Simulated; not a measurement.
# Structure: 1T-CaBr₂ monolayer

1T-CaBr₂ monolayer; a = 4.212 Å in the plane. The picture shows the structure after relaxing cell and atoms with PBE with D3(BJ) dispersion.

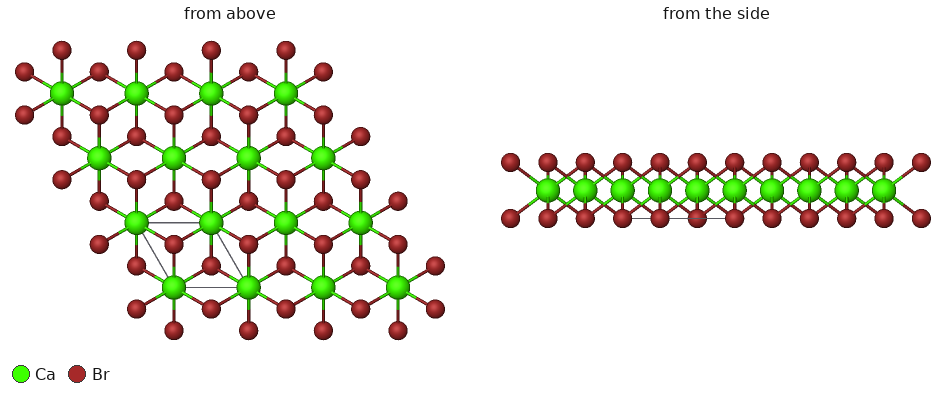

From bottom to top the planes hold Br, Ca, Br, and the layer measures 3.16 Å from the lowest to the highest nuclei. Each Ca has six Br neighbours, 2.90 Å away, at the corners of an octahedron. Seen from above, the upper and lower neighbours of Ca show at different places, turned by about 60°, which tells the octahedron from a prism.

Measured cost: 20 s on 2 threads of Intel Xeon 6975P-C (Granite Rapids), shared host (cell relaxation, PBE-D3(BJ), CaBr2, 3 atoms, k-mesh 12×12×1, cutoff 420 eV).
